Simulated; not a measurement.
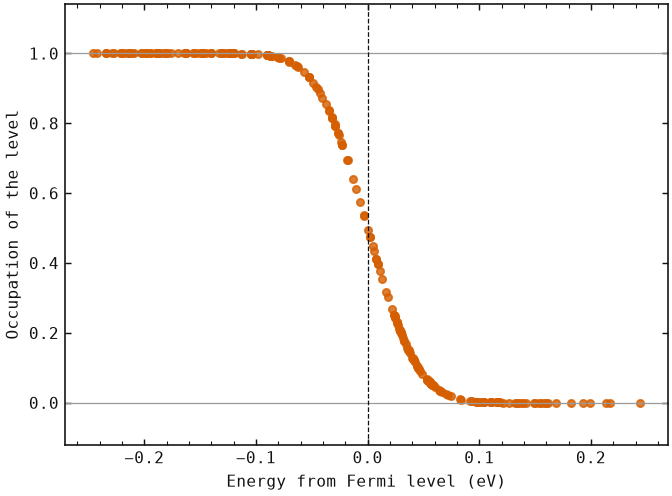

Occupations of the one-electron levels of the k mesh against their energy, from a run on GdNi3, space group Pm-3m, 4 atoms in the cell, with the program.

Q: Name the smearing function and its width.

A: Gaussian smearing with a width of 0.05 eV. The occupations stay between 0 and 1 and die off fast, as an error function; the slope at the Fermi level is 1/(√π × width).

Run time: the run behind this (4 atoms in its input) took 22 s of wall time on 2 threads of Arm Neoverse V2, with a peak memory of 0.42 GiB. The host was shared, and the program was a development build.
